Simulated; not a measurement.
# BF (SMILES [B]F) at revPBE/STO-3G

Aim: the electronic atomisation energy of BF at revPBE/STO-3G, from 3 runs. 

Program for the calculation: unnamed code.

39 further runs of the same task are left out: 1 that didn't finish, 38 set aside as unsound or not needed.

## 1. The structure to begin with

The species is BF (2 atoms), meant as a singlet with charge 0. SMILES: `[B]F`. Geometry: relaxed at GFN2-xTB.

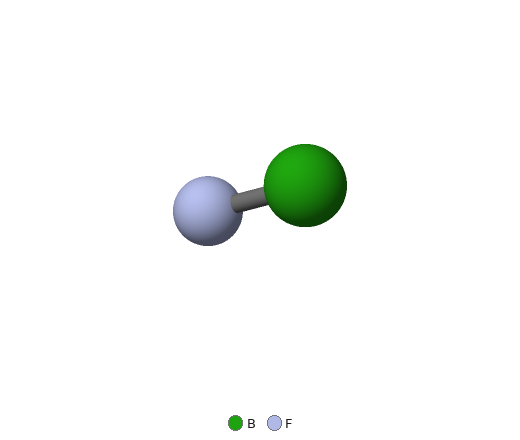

The structure, seen from a chosen angle (boron green, fluorine light blue).

## 2. The energy at revPBE/STO-3G

Contents of job.yaml:

```yaml
crystal:
  periodic: [false, false, false]
  atoms:
    - {symbol: B, position_ang: [0.000000, 0.000000, 0.000000]}
    - {symbol: F, position_ang: [0.000000, 0.000000, 1.244390]}
basis:
  gaussian:
    orbitals: STO-3G
accuracy: high
hamiltonian:
  xc: {name: revPBE}
```

Command:

```
dft run job.yaml --threads 1 --pin off --max-ram 2610MiB --events-out events.jsonl --progress --plain --runs-dir runs
```

Standard output:

```text
Warning: RAYON_NUM_THREADS=1 ignored (pool sized by the plan → 1); use --threads N
Functional definition: revPBE
  name "revPBE"
  parameter kappa = 1.245
  parameter beta = 0.06672455060314922
  exchange = pbe_x(kappa = kappa, mu = beta*pi^2/3)
  correlation = pbe_c(beta = beta)
149 factors; integrals over basis functions are off by at most 2.3e-8 eV
mean field evaluation 1: about -3341.1332 eV, gradient 2.4e1 eV
mean field evaluation 2: about -3339.4048 eV, gradient 3.0e1 eV
mean field evaluation 4: about -3342.6099 eV, gradient 3.1e-1 eV
mean field evaluation 8: about -3342.5944 eV, gradient 1.7e-4 eV
mean field evaluation 16: about -3342.5944 eV, gradient 1.6e-8 eV
mean field -3342.59436848 eV, -122.8380773498 hartree, gradient 1.6e-8 eV, S^2 0.000000; 0 other end points of the search recorded, 0 dependent functions left out
reference -3342.59436998 eV, -122.8380774050 hartree; 7, 7 occupied and 3, 3 virtual orbitals, 149 factors
Total energy: -3342.59436998 eV, -122.8380774050 hartree
```

It took 0.5 s on 1 thread of Arm Neoverse N1, shared host.

## 3. The B atom, same level

Contents of in.yaml:

```yaml
crystal:
  periodic: [false, false, false]
  atoms:
    - symbol: B
      position_ang: [0.000000, 0.000000, 0.000000]
basis:
  gaussian:
    orbitals: STO-3G
magnetization:
  spin_polarized: true
  initial_magnetization: 1
hamiltonian:
  xc: {name: revPBE}
accuracy: high
```

Run the same way, it converges to -24.26814 Eh (log not shown).

## 4. The F atom at the same level

Contents of job.yaml:

```yaml
crystal:
  periodic: [false, false, false]
  atoms:
    - {symbol: F, position_ang: [0.000000, 0.000000, 0.000000]}
basis:
  gaussian: {orbitals: STO-3G}
magnetization: {spin_polarized: true, initial_magnetization: 1}
hamiltonian: {xc: {name: revPBE}}
accuracy: high
```

Run the same way, it converges to -98.24365 Eh (log not shown).

## 5. What came out

Level: revPBE/STO-3G.

| quantity | value |
| --- | --- |
| molecule: total energy | -122.83808 Eh |
| B atom: total energy | -24.26814 Eh |
| B atom: ⟨S²⟩ | 0.750 |
| F atom: total energy | -98.24365 Eh |
| F atom: ⟨S²⟩ | 0.750 |
| electronic atomisation energy | 8.879 eV |

In words: Taking the molecule apart into free atoms costs 8.88 eV (205 kcal/mol), before zero-point energy and without spin-orbit coupling. In a minimal basis such a difference can be off by several eV, whatever the method.
